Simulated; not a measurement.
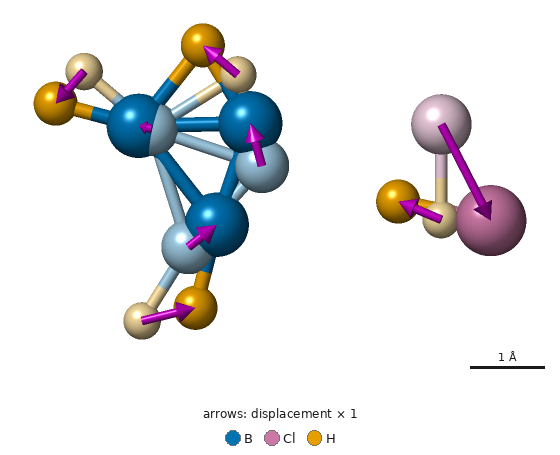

A relaxation of B3H4Cl. The starting structure is drawn faded, the final one solid; purple arrows show the displacements, at their true length. The two geometries are superimposed by the best rigid fit.

Style: ball-and-stick. Shown face on.

Method: RKS PBE0-D4/def2-TZVP.

Input file:
```yaml
crystal:
  periodic: [false, false, false]
  atoms:
    - {symbol: B, position_ang: [-0.165263, 1.330216, -0.249587]}
    - {symbol: B, position_ang: [0.175786, -0.192956, 0.066866]}
    - {symbol: B, position_ang: [-1.242221, 0.031825, -0.385948]}
    - {symbol: Cl, position_ang: [1.867985, -1.908869, 0.865657]}
    - {symbol: H, position_ang: [-2.397391, 0.007562, -0.713950]}
    - {symbol: H, position_ang: [0.013975, 2.518145, -0.360605]}
    - {symbol: H, position_ang: [0.786892, -2.610510, 0.689051]}
    - {symbol: H, position_ang: [1.033576, 0.755757, 0.182376]}
basis:
  gaussian: {orbitals: def2-TZVP}
hamiltonian: {xc: pbe0, dispersion: d4}
relax: {f_tol: 0.005, max_steps: 200}
```

Launched with:
```bash
dft run in.yaml --threads 2 --pin off --events-out ev --progress --plain --max-ram 4352MiB
```

Q: Describe the change and its energy.

A: The atom that moves furthest after the best rigid fit is Cl4 (1.48 Å). By element the largest moves are Cl 1.48 Å, H 0.76 Å, B 0.60 Å. Among the contacts that change: B2–Cl4 2.539 → 3.552 Å, B1–B2 1.593 → 1.535 Å, B2–H8 1.284 → 1.244 Å, B2–B3 1.505 → 1.467 Å. Bond angles that change, for instance: B3–B2–H8 123.1° → 130.0°, H6–B1–H8 107.8° → 114.1°, B2–B3–H5 170.1° → 176.0°. After 37 accepted moves (41 points after the start) the energy has fallen by 11.3 kJ/mol. Largest force component: 0.84 eV/Å at the start, 0.0041 eV/Å at the end. The line search rejected the trial steps at points 6, 11, 22, 38 of the run, counted from 0. The forces were under the threshold at step 33 (counted from 0), but the run went on from there.

Limits of the set-up: the start holds two separate molecules, 2.5 Å apart at their closest, whose relative position is a soft coordinate.

Timing: the PBE0-D4/def2-TZVP run behind this (8 atoms in its input) took 2.2 min (wall time) on 2 threads of Arm Neoverse V1. The host was shared, so the time is rough. The program was a development build.
